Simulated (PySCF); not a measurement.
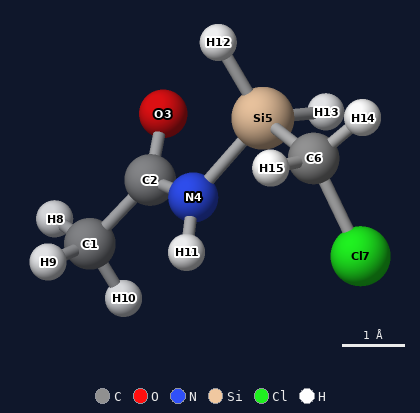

Figure 1. The structure (ball-and-stick view, seen at a tilt; atoms are numbered from 1 in the order of the input).

# Run report: C$_{3}$H$_{8}$ClNOSi, NMR shielding calculation

The run: NMR shielding calculation of C$_{3}$H$_{8}$ClNOSi. Method and program: GIAO HF/6-311G** NMR shielding, non-relativistic, gas phase (PySCF 2.14.0).

The geometry comes from this level: GFN2-xTB. Figures and captions count atoms from 1; the log counts them from 0 in places.

**Input file**
```
{"job": {"kind": "nmr", "xc": "HF", "basis": "6-311G**", "pop": false}, "charge": 0, "multiplicity": 1}
C      2.685484     0.239814    -0.359901
C      1.383366    -0.497449    -0.214850
O      1.279440    -1.705007    -0.112537
N      0.247956     0.231815    -0.200509
Si    -1.167472    -0.789100    -0.084453
C     -2.597366     0.484377    -0.072846
Cl    -2.515426     1.472561    -1.554729
H      3.514082    -0.451631    -0.237930
H      2.753764     1.032074     0.382556
H      2.737031     0.689717    -1.350024
H      0.276559     1.231681    -0.321330
H     -1.181669    -1.492446     1.193381
H     -1.284364    -1.612983    -1.279607
H     -3.566497    -0.004132    -0.077848
H     -2.569303     1.178698     0.763059
```

The first line tells a small driver script what to run in PySCF; the rest is the geometry in Å.

Run on 1 CPU thread, shared host.

Launched with:
```bash
OMP_NUM_THREADS=1 python <driver script> task.json out
```

**Log**
```
final grid: 122472 points
cycle   1  E = -995.9581412285  dE =  1.313e+00  |g| = 8.254e-01  |ddm| = 2.964e+00
cycle   2  E = -996.0622444207  dE = -1.041e-01  |g| = 6.200e-01  |ddm| = 1.103e+00
cycle   3  E = -996.1315400333  dE = -6.930e-02  |g| = 8.508e-02  |ddm| = 4.923e-01
cycle   4  E = -996.1340425489  dE = -2.503e-03  |g| = 3.152e-02  |ddm| = 1.077e-01
cycle   5  E = -996.1343602569  dE = -3.177e-04  |g| = 7.984e-03  |ddm| = 3.978e-02
cycle   6  E = -996.1344053053  dE = -4.505e-05  |g| = 3.652e-03  |ddm| = 1.728e-02
cycle   7  E = -996.1344150689  dE = -9.764e-06  |g| = 1.394e-03  |ddm| = 8.915e-03
cycle   8  E = -996.1344164605  dE = -1.392e-06  |g| = 4.541e-04  |ddm| = 3.375e-03
cycle   9  E = -996.1344165933  dE = -1.328e-07  |g| = 1.312e-04  |ddm| = 9.712e-04
cycle  10  E = -996.1344166021  dE = -8.829e-09  |g| = 3.702e-05  |ddm| = 2.169e-04
cycle  11  E = -996.1344166030  dE = -8.615e-10  |g| = 1.225e-05  |ddm| = 7.007e-05
converged SCF energy = -996.1344166030

GIAO shielding tensors (ppm)
atom      isotropic    diamagn.    paramagn.     s11        s22        s33       span
  0 C      172.692     242.564     -69.872    152.254    164.488    201.334     49.080
  1 C       11.596     247.424    -235.828    -75.096     -6.729    116.613    191.709
  2 O      -75.320     399.739    -475.059   -323.433   -214.151    311.625    635.059
  3 N      168.405     327.828    -159.423     66.195    176.673    262.348    196.153
  4 Si     432.470     875.452    -442.982    419.237    428.874    449.299     30.062
  5 C      167.874     251.438     -83.564    148.573    157.084    197.965     49.392
  6 Cl     998.173    1145.880    -147.708    926.302    960.918   1107.297    180.995
  7 H       30.368      27.493       2.875     25.967     28.692     36.446     10.479
  8 H       30.480      28.769       1.711     26.480     29.939     35.021      8.541
  9 H       30.312      28.113       2.198     26.618     29.451     34.867      8.249
 10 H       28.015      34.882      -6.867     21.661     29.645     32.738     11.077
 11 H       27.751      30.521      -2.770     23.866     26.233     33.155      9.289
 12 H       27.816      29.950      -2.134     24.124     26.580     32.743      8.619
 13 H       29.879      29.804       0.074     23.932     28.305     37.399     13.466
 14 H       29.814      31.248      -1.433     24.900     27.924     36.620     11.720
```

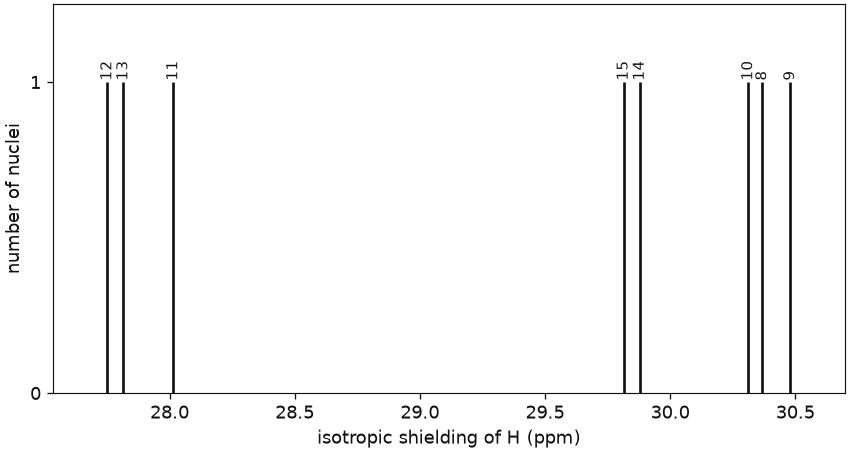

Figure 2. Isotropic shieldings of the hydrogen nuclei in this fixed geometry, labelled by atom number; shielding grows to the right, so chemical shift grows to the left. The least shielded is H12 (27.8 ppm), the most shielded H9 (30.5 ppm).

**Results in brief**

```tsv
quantity	value
outcome	converged
total energy	−996.134417 hartree
HOMO	−11.16 eV
LUMO	3.41 eV
dipole moment	2.79 D
isotropic shielding, C	11.6 to 172.7 ppm
isotropic shielding, O	−75.3 ppm
isotropic shielding, N	168.4 ppm
isotropic shielding, Si	432.5 ppm
isotropic shielding, Cl	998.2 ppm
wall time	10 s
peak memory	0.86 GiB
```

**Remarks**

Settings chosen away from the usual ones: HF/6-311G**.

Hardware: one thread of Intel Xeon Platinum 8488C. The machine was shared with other jobs.
